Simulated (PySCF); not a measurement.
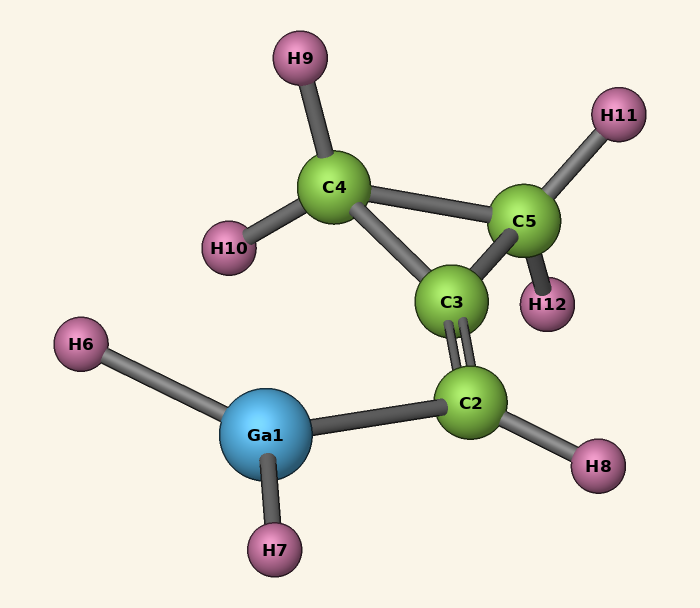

The questions are on isotropic NMR shieldings of the C atoms. The computed structure is the end point of a GFN2-xTB optimisation. No frequency run is at hand to confirm it as a minimum. Properties computed with GIAO PBE0/pcSseg-1 NMR shielding, non-relativistic, gas phase (PySCF 2.14.0).

List the isotropic NMR shieldings of the C atoms.

```
atom  σ (ppm)
  C2     53.2
  C3     26.3
  C4    179.6
  C5    178.6
```

The geometry is semi-empirical. Around Ga such bond lengths and angles can be off by a tenth of an ångström or more and by several degrees, and values that hang on the shape move with them.

Cost: the PBE0/pcSseg-1 NMR shielding run behind this (12 atoms in its input) took 27 s on one thread of Arm Neoverse N1, with a peak memory of 0.66 GiB. The host was shared with other jobs, which can slow a run.
